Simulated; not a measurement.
# SnGeO2: one candidate of a structure search, part 2 of 3

The task: take a trial cell of SnGeO2 to zero force and stress.

DFT PBE, scalar-relativistic, plane waves, PAW.

**3. A loose first relaxation**

Contents of input.yaml:

```yaml
crystal:
  lattice:
    - [3.71771183, 0.0, 0.0]
    - [0.0, 3.71771183, 0.0]
    - [0.0, 0.0, 4.73771887]
  atoms:
    - { symbol: Sn, position: [0.5, 0.5, 0.2369] }
    - { symbol: Ge, position: [0.0, 0.0, 0.7631] }
    - { symbol: O, position: [0.0, 0.5, 0.0] }
    - { symbol: O, position: [0.5, 0.0, 0.0] }
basis:
  ecutwfc: 420
kpoints:
  mp_grid: { grid: [6, 6, 4] }
hamiltonian:
  xc: pbe
scf:
  occupations: { method: gaussian, width: 0.1 }
  lower_state_search: "off"
output:
  forces: true
  stress: true
  eigenvalues: true
relax:
  adjacent_minimum: "off"
  f_tol: 0.04
  max_steps: 70
  cell: { stress_tol: 0.4 }
```

Launch:

```sh
$ dft run input.yaml --threads 1 --pin off --max-ram 2560MiB --backend cpu --events-out ev --progress --plain --runs-dir out
```

Output:

```text
Warning: RAYON_NUM_THREADS=1 ignored (pool sized by the plan → 1); use --threads N
Engine: dft, x86_64-unknown-linux-gnu
Pseudopotentials: kind: paw
Pseudopotential: Sn, paw, valence charge 14, recommended cutoff 420 eV (normal), Sn.paw
Pseudopotential: Ge, paw, valence charge 14, recommended cutoff 420 eV (normal), Ge.paw
Pseudopotential: O, paw, valence charge 6, recommended cutoff 420 eV (normal), O.paw
Functional definition: PBE
  parameter kappa = 0.804
  parameter beta = 0.06672455060314922
  exchange = pbe_x(kappa = kappa, mu = beta*pi^2/3)
  correlation = pbe_c(beta = beta)
Crystal: 4 atoms, lattice volume = 65.482 Å³
Basis set: ecut = 420 eV, 1255 PW (Γ), exchange–correlation on 50×50×64 points (8 copies of the dense FFT grid, shifted against one another)
Bands: 24, of which v1, the nominal top of the filled ones, is band 20 counted from 1 (19 counted from 0)
Symmetry: 8 space group operations
Space group: P4mm (ITA 99), of the structure as read, at distance tolerance 4.0e-5 Å
k-points: 30 of 144 (time reversal used)
Non-local potential: Sn, projectors of the file, l = 0: 2, l = 1: 2, l = 2: 2, l = 3: 2
Non-local potential: Ge, projectors of the file, l = 0: 2, l = 1: 2, l = 2: 3, l = 3: 1
Non-local potential: O, projectors of the file, l = 0: 2, l = 1: 2, l = 2: 1
PAW form: soft (Blöchl's): semilocal exchange-correlation on the pseudo side does not see the compensation charge
PAW one-centre angular grid: Sn, 590 points (default); XC on 64 Gauss nodes
PAW one-centre angular grid: Ge, 590 points (default); XC on 64 Gauss nodes
PAW one-centre angular grid: O, 110 points (default); XC on 64 Gauss nodes
Initial density: superposition of atomic densities (neutral atoms: chi_scale 0, normalization atom), corrected by the library's trained network
Initial wavefunctions: pseudopotential atomic-orbital guess
Functional: x = pbe(κ = 0.804, μ = 0.2195149727645171), c = pbe(β = 0.06672455060314922)
SCF iter   1: F=—  HF=-11453.585727 eV  |F-HF|=—  |Δ(HF+E_count)|=         —  Δρ=2.38e-3  dr2=3.50e-3  ethr=1.77e-3  ⟨swp⟩=5.8  Hψ=3240  notcnv=0
preconditioner: auto → Resta (q_TF=auto, 2.513 Å⁻¹)  ε∞=3.3  [insulator: Δε(μ)=0.657 eV  Ē_g=19.019 eV  σ=0.100 eV  W_gap=1.00  n_scr=18 (ndim 8)  ℏωp=29.0 eV  f_vac=0.022  D(μ)=0.00/eV (n_scr^D=0)  ε∞_Penn≈3.3]
SCF iter   2: F=—  HF=-11453.584521 eV  |F-HF|=—  |Δ(HF+E_count)|=   1.21e-3  Δρ=1.44e-3  dr2=1.15e-3  ethr=8.76e-6  ⟨swp⟩=2.2  Hψ=1354  notcnv=0
SCF iter   3: F=—  HF=-11453.584683 eV  |F-HF|=—  |Δ(HF+E_count)|=   1.62e-4  Δρ=5.17e-4  dr2=1.09e-4  ethr=2.88e-6  ⟨swp⟩=2.0  Hψ=1318  notcnv=0
SCF iter   4: F=—  HF=-11453.584571 eV  |F-HF|=—  |Δ(HF+E_count)|=   1.12e-4  Δρ=1.93e-4  dr2=1.35e-5  ethr=2.73e-7  ⟨swp⟩=2.0  Hψ=1314  notcnv=0
SCF iter   5: F=—  HF=-11453.584558 eV  |F-HF|=—  |Δ(HF+E_count)|=   1.27e-5  Δρ=8.22e-5  dr2=3.77e-6  ethr=3.38e-8  ⟨swp⟩=2.0  Hψ=1318  notcnv=0
SCF iter   6: F=—  HF=-11453.584558 eV  |F-HF|=—  |Δ(HF+E_count)|=   1.81e-7  Δρ=3.70e-5  dr2=7.23e-7  ethr=9.42e-9  ⟨swp⟩=2.0  Hψ=1320  notcnv=0
SCF iter   7: F=-11453.584558 eV  HF=-11453.584558 eV  |F-HF|=1.31e-9  |Δ(HF+E_count)|=   2.23e-7  Δρ=1.06e-5  dr2=5.70e-8  ethr=2.50e-10  ⟨swp⟩=4.0  Hψ=3035  notcnv=0
SCF 1 converged in 7 iterations: F = -11453.584558 eV  dr2 = 5.70e-8
relax step   1: F+E_penalty+E_count = -11453.58455819 eV  Δ(F+E_penalty+E_count) = +0.000e0 eV  max|allowed force component| = 1.014e0 eV/Å  Δτ_max = 0.0000 Å  P = +1.425 GPa  Ω = 65.482 Å³  (7 SCF iters, dr2 threshold 1.00e-7 eV, accepted)
Crystal: 4 atoms, lattice volume = 69.412 Å³
Basis set: ecut = 420 eV, 1337 PW (Γ), exchange–correlation on 50×50×64 points (8 copies of the dense FFT grid, shifted against one another)
Initial density: handed on by an earlier stage of this run
Initial wavefunctions: those handed on with the density
iter 1 solved again at ethr=8.52e-5 eV; its pass at ethr=3.10e-3 eV (dr2=3.41e-2 eV) is discarded
SCF iter   1: F=—  HF=-11453.655182 eV  |F-HF|=—  |Δ(HF+E_count)|=         —  Δρ=9.20e-3  dr2=3.44e-2  ethr=8.52e-5  ⟨swp⟩=1.0  Hψ=3948  notcnv=0
preconditioner: auto → Resta (q_TF=auto, 2.489 Å⁻¹)  ε∞=3.2  [insulator: Δε(μ)=1.316 eV  Ē_g=19.045 eV  σ=0.100 eV  W_gap=1.00  n_scr=18 (ndim 8)  ℏωp=28.2 eV  f_vac=0.039  D(μ)=0.00/eV (n_scr^D=0)  ε∞_Penn≈3.2]
SCF iter   2: F=—  HF=-11453.648717 eV  |F-HF|=—  |Δ(HF+E_count)|=   6.47e-3  Δρ=4.47e-3  dr2=6.78e-3  ethr=8.52e-5  ⟨swp⟩=2.9  Hψ=1349  notcnv=0
SCF iter   3: F=—  HF=-11453.648279 eV  |F-HF|=—  |Δ(HF+E_count)|=   4.38e-4  Δρ=9.27e-4  dr2=4.97e-4  ethr=1.70e-5  ⟨swp⟩=2.1  Hψ=1212  notcnv=0
SCF iter   4: F=—  HF=-11453.648283 eV  |F-HF|=—  |Δ(HF+E_count)|=   4.31e-6  Δρ=3.28e-4  dr2=7.41e-5  ethr=1.24e-6  ⟨swp⟩=2.0  Hψ=1320  notcnv=0
SCF iter   5: F=—  HF=-11453.648335 eV  |F-HF|=—  |Δ(HF+E_count)|=   5.17e-5  Δρ=1.80e-4  dr2=2.14e-5  ethr=1.85e-7  ⟨swp⟩=3.0  Hψ=1293  notcnv=0
SCF iter   6: F=—  HF=-11453.648334 eV  |F-HF|=—  |Δ(HF+E_count)|=   2.08e-7  Δρ=6.18e-5  dr2=1.98e-6  ethr=5.36e-8  ⟨swp⟩=2.2  Hψ=1049  notcnv=0
SCF iter   7: F=-11453.648335 eV  HF=-11453.648335 eV  |F-HF|=1.78e-7  |Δ(HF+E_count)|=   6.82e-7  Δρ=1.71e-5  dr2=1.92e-7  ethr=1.00e-9  ⟨swp⟩=6.2  Hψ=3316  notcnv=0
SCF 2 converged in 7 iterations: F = -11453.648335 eV  dr2 = 1.92e-7
relax step   2: F+E_penalty+E_count = -11453.64833531 eV  Δ(F+E_penalty+E_count) = -6.378e-2 eV  max|allowed force component| = 7.283e-1 eV/Å  Δτ_max = 0.1071 Å  P = -0.116 GPa  Ω = 69.412 Å³  energy of the carried Pulay correction = -1.084e-2 eV  (7 SCF iters, dr2 threshold 4.00e-7 eV, accepted)
Crystal: 4 atoms, lattice volume = 67.735 Å³
Basis set: ecut = 420 eV, 1313 PW (Γ), exchange–correlation on 50×50×64 points (8 copies of the dense FFT grid, shifted against one another)
iter 1 solved again at ethr=6.87e-5 eV; its pass at ethr=3.10e-3 eV (dr2=2.75e-2 eV) is discarded
SCF iter   1: F=—  HF=-11453.678024 eV  |F-HF|=—  |Δ(HF+E_count)|=         —  Δρ=7.75e-3  dr2=2.67e-2  ethr=6.87e-5  ⟨swp⟩=1.0  Hψ=3910  notcnv=0
preconditioner: auto → Resta (q_TF=auto, 2.499 Å⁻¹)  ε∞=3.3  [insulator: Δε(μ)=0.870 eV  Ē_g=18.840 eV  σ=0.100 eV  W_gap=1.00  n_scr=18 (ndim 8)  ℏωp=28.5 eV  f_vac=0.028  D(μ)=0.00/eV (n_scr^D=0)  ε∞_Penn≈3.3]
SCF iter   2: F=—  HF=-11453.672389 eV  |F-HF|=—  |Δ(HF+E_count)|=   5.63e-3  Δρ=3.46e-3  dr2=5.27e-3  ethr=6.69e-5  ⟨swp⟩=2.2  Hψ=1106  notcnv=0
SCF iter   3: F=—  HF=-11453.671778 eV  |F-HF|=—  |Δ(HF+E_count)|=   6.10e-4  Δρ=1.89e-3  dr2=1.84e-3  ethr=1.32e-5  ⟨swp⟩=2.1  Hψ=968  notcnv=0
SCF iter   4: F=—  HF=-11453.671520 eV  |F-HF|=—  |Δ(HF+E_count)|=   2.59e-4  Δρ=3.84e-4  dr2=1.27e-4  ethr=4.61e-6  ⟨swp⟩=2.0  Hψ=943  notcnv=0
SCF iter   5: F=—  HF=-11453.671573 eV  |F-HF|=—  |Δ(HF+E_count)|=   5.26e-5  Δρ=1.07e-4  dr2=8.59e-6  ethr=3.19e-7  ⟨swp⟩=2.2  Hψ=1014  notcnv=0
SCF iter   6: F=—  HF=-11453.671578 eV  |F-HF|=—  |Δ(HF+E_count)|=   5.23e-6  Δρ=4.16e-5  dr2=1.06e-6  ethr=2.15e-8  ⟨swp⟩=2.0  Hψ=1317  notcnv=0
SCF iter   7: F=-11453.671578 eV  HF=-11453.671578 eV  |F-HF|=2.14e-7  |Δ(HF+E_count)|=   2.32e-7  Δρ=1.57e-5  dr2=1.85e-7  ethr=1.00e-9  ⟨swp⟩=6.1  Hψ=3289  notcnv=0
SCF 3 converged in 7 iterations: F = -11453.671578 eV  dr2 = 1.85e-7
relax step   3: F+E_penalty+E_count = -11453.67157821 eV  Δ(F+E_penalty+E_count) = -2.324e-2 eV  max|allowed force component| = 5.966e-1 eV/Å  Δτ_max = 0.0973 Å  P = -2.073 GPa  Ω = 67.735 Å³  energy of the carried Pulay correction = -6.290e-3 eV  (7 SCF iters, dr2 threshold 4.00e-7 eV, accepted)
Crystal: 4 atoms, lattice volume = 66.502 Å³
Basis set: ecut = 420 eV, 1279 PW (Γ), exchange–correlation on 50×50×64 points (8 copies of the dense FFT grid, shifted against one another)
iter 1 solved again at ethr=1.54e-5 eV; its pass at ethr=3.10e-3 eV (dr2=6.18e-3 eV) is discarded
SCF iter   1: F=—  HF=-11453.689024 eV  |F-HF|=—  |Δ(HF+E_count)|=         —  Δρ=3.33e-3  dr2=6.17e-3  ethr=1.54e-5  ⟨swp⟩=1.1  Hψ=3878  notcnv=0
preconditioner: auto → Resta (q_TF=auto, 2.507 Å⁻¹)  ε∞=3.3  [insulator: Δε(μ)=0.964 eV  Ē_g=19.084 eV  σ=0.100 eV  W_gap=1.00  n_scr=18 (ndim 8)  ℏωp=28.8 eV  f_vac=0.025  D(μ)=0.00/eV (n_scr^D=0)  ε∞_Penn≈3.3]
SCF iter   2: F=—  HF=-11453.687594 eV  |F-HF|=—  |Δ(HF+E_count)|=   1.43e-3  Δρ=1.46e-3  dr2=2.05e-3  ethr=1.54e-5  ⟨swp⟩=2.3  Hψ=966  notcnv=0
SCF iter   3: F=—  HF=-11453.687212 eV  |F-HF|=—  |Δ(HF+E_count)|=   3.83e-4  Δρ=1.11e-3  dr2=6.65e-4  ethr=5.14e-6  ⟨swp⟩=2.0  Hψ=897  notcnv=0
SCF iter   4: F=—  HF=-11453.687087 eV  |F-HF|=—  |Δ(HF+E_count)|=   1.24e-4  Δρ=1.86e-4  dr2=1.80e-5  ethr=1.66e-6  ⟨swp⟩=2.0  Hψ=1016  notcnv=0
SCF iter   5: F=—  HF=-11453.687136 eV  |F-HF|=—  |Δ(HF+E_count)|=   4.83e-5  Δρ=6.95e-5  dr2=3.39e-6  ethr=4.49e-8  ⟨swp⟩=2.0  Hψ=1309  notcnv=0
SCF iter   6: F=-11453.687139 eV  HF=-11453.687138 eV  |F-HF|=3.80e-7  |Δ(HF+E_count)|=   2.49e-6  Δρ=2.03e-5  dr2=2.77e-7  ethr=1.00e-9  ⟨swp⟩=3.4  Hψ=3011  notcnv=0
SCF 4 converged in 6 iterations: F = -11453.687139 eV  dr2 = 2.77e-7
relax step   4: F+E_penalty+E_count = -11453.68713859 eV  Δ(F+E_penalty+E_count) = -1.556e-2 eV  max|allowed force component| = 2.280e-1 eV/Å  Δτ_max = 0.0264 Å  P = +1.097 GPa  Ω = 66.502 Å³  energy of the carried Pulay correction = -2.875e-3 eV  (6 SCF iters, dr2 threshold 4.00e-7 eV, accepted)
Crystal: 4 atoms, lattice volume = 67.172 Å³
Basis set: ecut = 420 eV, 1295 PW (Γ), exchange–correlation on 50×50×64 points (8 copies of the dense FFT grid, shifted against one another)
iter 1 solved again at ethr=2.60e-6 eV; its pass at ethr=3.10e-3 eV (dr2=1.04e-3 eV) is discarded
SCF iter   1: F=—  HF=-11453.689345 eV  |F-HF|=—  |Δ(HF+E_count)|=         —  Δρ=1.18e-3  dr2=1.05e-3  ethr=2.60e-6  ⟨swp⟩=1.9  Hψ=3731  notcnv=0
preconditioner: auto → Resta (q_TF=auto, 2.502 Å⁻¹)  ε∞=3.3  [insulator: Δε(μ)=0.989 eV  Ē_g=18.999 eV  σ=0.100 eV  W_gap=1.00  n_scr=18 (ndim 8)  ℏωp=28.7 eV  f_vac=0.030  D(μ)=0.00/eV (n_scr^D=0)  ε∞_Penn≈3.3]
SCF iter   2: F=—  HF=-11453.689115 eV  |F-HF|=—  |Δ(HF+E_count)|=   2.30e-4  Δρ=5.51e-4  dr2=3.00e-4  ethr=2.60e-6  ⟨swp⟩=2.2  Hψ=1134  notcnv=0
SCF iter   3: F=—  HF=-11453.689093 eV  |F-HF|=—  |Δ(HF+E_count)|=   2.21e-5  Δρ=3.26e-4  dr2=5.95e-5  ethr=7.50e-7  ⟨swp⟩=2.7  Hψ=1192  notcnv=0
SCF iter   4: F=—  HF=-11453.689081 eV  |F-HF|=—  |Δ(HF+E_count)|=   1.20e-5  Δρ=8.66e-5  dr2=4.52e-6  ethr=1.49e-7  ⟨swp⟩=2.1  Hψ=1135  notcnv=0
SCF iter   5: F=—  HF=-11453.689083 eV  |F-HF|=—  |Δ(HF+E_count)|=   1.90e-6  Δρ=3.63e-5  dr2=8.97e-7  ethr=1.13e-8  ⟨swp⟩=2.0  Hψ=1187  notcnv=0
SCF iter   6: F=-11453.689083 eV  HF=-11453.689083 eV  |F-HF|=6.99e-8  |Δ(HF+E_count)|=   1.27e-7  Δρ=9.33e-6  dr2=5.18e-8  ethr=1.00e-9  ⟨swp⟩=5.9  Hψ=2983  notcnv=0
SCF 5 converged in 6 iterations: F = -11453.689083 eV  dr2 = 5.18e-8
relax step   5: F+E_penalty+E_count = -11453.68908308 eV  Δ(F+E_penalty+E_count) = -1.944e-3 eV  max|allowed force component| = 7.227e-3 eV/Å  Δτ_max = 0.0087 Å  P = -0.004 GPa  Ω = 67.172 Å³  energy of the carried Pulay correction = -4.737e-3 eV  (6 SCF iters, dr2 threshold 4.00e-7 eV, accepted)
Basis set: ecut = 420 eV, 1295 PW (Γ), exchange–correlation on 54×54×64 points (8 copies of the dense FFT grid, shifted against one another)
Initial wavefunctions: pseudopotential atomic-orbital guess (no wavefunctions were taken with the density)
iter 1 solved again at ethr=2.09e-7 eV; its pass at ethr=3.10e-3 eV (dr2=8.35e-5 eV) is discarded
SCF iter   1: F=—  HF=-11453.689857 eV  |F-HF|=—  |Δ(HF+E_count)|=         —  Δρ=6.67e-4  dr2=1.20e-5  ethr=2.09e-7  ⟨swp⟩=2.2  Hψ=4738  notcnv=0
preconditioner: auto → Resta (q_TF=auto, 2.502 Å⁻¹)  ε∞=3.3  [insulator: Δε(μ)=0.989 eV  Ē_g=19.003 eV  σ=0.100 eV  W_gap=1.00  n_scr=18 (ndim 8)  ℏωp=28.7 eV  f_vac=0.030  D(μ)=0.00/eV (n_scr^D=0)  ε∞_Penn≈3.3]
SCF iter   2: F=—  HF=-11453.693248 eV  |F-HF|=—  |Δ(HF+E_count)|=   3.39e-3  Δρ=3.37e-4  dr2=4.67e-6  ethr=3.00e-8  ⟨swp⟩=2.0  Hψ=1018  notcnv=0
SCF iter   3: F=—  HF=-11453.694144 eV  |F-HF|=—  |Δ(HF+E_count)|=   8.96e-4  Δρ=1.58e-4  dr2=5.81e-7  ethr=1.17e-8  ⟨swp⟩=2.0  Hψ=945  notcnv=0
SCF iter   4: F=—  HF=-11453.694397 eV  |F-HF|=—  |Δ(HF+E_count)|=   2.54e-4  Δρ=6.44e-6  dr2=2.09e-8  ethr=1.45e-9  ⟨swp⟩=2.0  Hψ=958  notcnv=0
SCF iter   5: F=—  HF=-11453.694398 eV  |F-HF|=—  |Δ(HF+E_count)|=   5.51e-8  Δρ=2.37e-6  dr2=4.97e-9  ethr=6.40e-12  ⟨swp⟩=5.2  Hψ=2857  notcnv=0
SCF iter   6: F=-11453.694398 eV  HF=-11453.694398 eV  |F-HF|=7.35e-10  |Δ(HF+E_count)|=   4.44e-9  Δρ=1.24e-6  dr2=1.44e-9  ethr=6.40e-12  ⟨swp⟩=4.3  Hψ=2293  notcnv=0
SCF 6 converged in 6 iterations: F = -11453.694398 eV  dr2 = 1.44e-9
relax step   6: F+E_penalty+E_count = -11453.69439755 eV  Δ(F+E_penalty+E_count) = -5.314e-3 eV  max|allowed force component| = 8.516e-3 eV/Å  Δτ_max = 0.0000 Å  P = +0.111 GPa  Ω = 67.172 Å³  stress off target by 1.44e-1 GPa  SCF on the basis re-selected at this cell (its energy is not comparable with the rows above)  (6 SCF iters)
basis re-selected at this cell: Δ(F+E_penalty+E_count) = -5.314e-3 eV, ΔP = +0.115 GPa vs the last step (what re-selecting the basis moved, of the pressure what is left beyond the Pulay correction that the steps carried, after the strain that the cell walked since its last selection, with what the two solves' SCF thresholds leave and, on support functions, any second-order correction that the steps lacked; it is no measure of the basis error at this ecutwfc). The dense FFT grid was sized anew with the basis: this SCF ran on 27×27×32 points, the steps before it on 25×25×32, so part of this shift can come from that change (see relax.cell in the input reference). This SCF's stress stands 1.44e-1 GPa from its target on what of the cell is left free (relax.cell.stress_tol is 4.00e-1 GPa) and its largest allowed force component is 8.52e-3 eV/Å (relax.f_tol is 4.00e-2 eV/Å): within both
SCF converged after 6 iterations
Free energy (F): -11453.694398 eV
Harris-Foulkes:  -11453.694398 eV  (|F-HF|=7.35e-10)
Internal energy: -11453.694398 eV  (E = F + TS)
E sigma→0 (E₀):  -11453.694398 eV
Fermi energy:    8.802215 eV
--- Per-component energies (eV) ---
  E_band       = -265.707425
  E_kinetic    = 645.612654
  E_local      = -4250.586497  (includes V_loc(G=0)·N_el)
  E_nonlocal   = 479.311499
  E_hartree    = 1969.889556
  E_xc         = -604.957312
  E_vxc        = -347.726355  (∫ρ·V_xc dr)
  E_paw        = -6468.382859  (= ΣΔE_a)
  E_vpaw       = -732.104307  (= ΣTr[D̂ρ^β])
  E_aug_tail   = 0.004919  (compensation charges beyond the density's cutoff)
  E_ewald      = -3224.586357
  E_smearing   = -0.000000  (= −TS)
  E_closure    = -0.000000  (closes the sum)
  Σ components = -11453.694398   (vs F -11453.694398, Δ=0.00e0)
--- Forces (eV/Å), atoms counted from 1 ---
  atom   1  Sn     0.00000000     0.00000000    -0.00851525
  atom   2  Ge    -0.00000000    -0.00000000     0.00772076
  atom   3  O      0.00000000     0.00000000     0.00039850
  atom   4  O     -0.00000000    -0.00000000     0.00039850
  max |Σ_I F_I| component: 2.51e-6 eV/Å
--- Stress (GPa, compression-positive) ---
        0.094451       0.000000      -0.000000
        0.000000       0.094451      -0.000000
       -0.000000      -0.000000       0.144449
  P = ⅓ Tr σ = 0.1111 GPa (1.111 kbar)
--- Band table (eV; the first three rows and the last of 30) ---
  k-point 0: bands = ["-16.2038", "-16.1338", "-16.1197", "-16.1197", "-16.1044", "-12.9323", "-12.6533", "-12.6336", "-12.6336", "-12.6089", "-11.4873", "-8.8491", "0.7775", "2.2438", "2.3524", "2.3524", "5.4108", "5.7447", "5.7447", "8.1194", "10.8238", "12.9500", "13.7941", "13.7941"]
  k-point 1: bands = ["-16.2036", "-16.1338", "-16.1197", "-16.1197", "-16.1042", "-12.9318", "-12.6533", "-12.6344", "-12.6344", "-12.6085", "-11.4711", "-8.8499", "-0.0451", "2.3950", "2.3950", "3.6144", "5.3736", "5.7381", "5.7381", "7.7850", "10.2064", "12.5378", "12.5378", "12.9028"]
  k-point 2: bands = ["-16.2035", "-16.1337", "-16.1197", "-16.1197", "-16.1040", "-12.9312", "-12.6533", "-12.6353", "-12.6353", "-12.6082", "-11.4547", "-8.8507", "-0.5054", "2.4387", "2.4387", "5.0545", "5.3373", "5.7309", "5.7309", "6.8693", "9.9392", "11.9749", "11.9749", "12.5268"]
  k-point 29: bands = ["-16.1465", "-16.1465", "-16.1422", "-16.1420", "-16.0921", "-12.8497", "-12.8497", "-12.6945", "-12.6496", "-12.5638", "-9.7881", "-9.7881", "-1.1675", "0.0349", "3.3383", "3.3383", "5.8558", "6.2346", "6.3498", "6.5965", "11.6141", "11.6141", "12.8333", "12.8333"]
--- Relaxed structure (5 steps of the walk, 5 accepted, 1 SCFs on fresh bases) ---
  F+E_penalty+E_count = -11453.69439755 eV   max|allowed force component| = 8.516e-3 eV/Å   (the final SCF, on the basis selected at the relaxed cell)
  cell:  # Å, volume = 67.1716 Å³
    - [3.7467622464211434, 7.105630541595569e-34, -7.105630541595569e-34]
    - [7.105630541595569e-34, 3.7467622464211434, 0.0]
    - [-9.055161195795438e-34, 0.0, 4.784909621505821]
  atoms:
    - { symbol: Sn, position: [0.49999999999999994, 0.49999999999999994, 0.24171257670014887] }
    - { symbol: Ge, position: [2.2016774397615833e-34, 1.235413821472327e-83, 0.781882470706153] }
    - { symbol: O, position: [1.8779013456789977e-33, 0.49999999999999994, -0.011797523703151033] }
    - { symbol: O, position: [0.49999999999999994, 1.0691058840368783e-50, -0.011797523703151033] }
```

It took 17 s on 1 thread of Intel Xeon 6975P-C (Granite Rapids), shared host; peak memory 0.44 GiB.

Relaxation path:

| step | energy from step 1 (eV/cell) | largest force component (eV/Å) | pressure (GPa) | volume (Å³) |
| --- | --- | --- | --- | --- |
| 1 | 0.0000 | 1.0143 | 1.43 | 65.48 |
| 2 | -0.0638 | 0.7283 | -0.12 | 69.41 |
| 3 | -0.0870 | 0.5966 | -2.07 | 67.73 |
| 4 | -0.1026 | 0.2280 | 1.10 | 66.50 |
| 5 | -0.1045 | 0.0072 | 0.00 | 67.17 |
| 6 | -0.1098 | 0.0085 | 0.11 | 67.17 |

Step 1 is the start. Step 6 repeats the geometry before it on a plane-wave basis chosen anew for that cell, so its energy need not be comparable with the rows above.

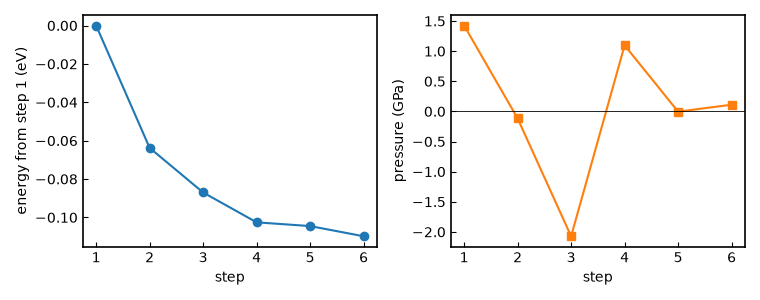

Energy and pressure along the relaxation.

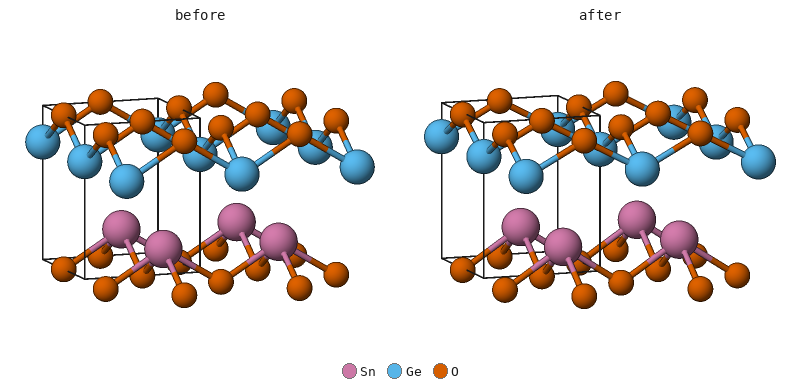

Before and after, at one scale.

|  | before | after | change |
| --- | --- | --- | --- |
| a (Å) | 3.718 | 3.747 | +0.8 % |
| b (Å) | 3.718 | 3.747 | +0.8 % |
| c (Å) | 4.738 | 4.785 | +1.0 % |
| volume (Å³/atom) | 16.37 | 16.79 | +2.6 % |
| shortest distance (Å) | 2.171 | 2.118 | -2.5 % |
| space group (0.01 Å) | P4mm | P4mm | same |

Forces and stress were held to the start's 8 operations: a distortion of lower symmetry was not tested.

[end of part 2 of 3]
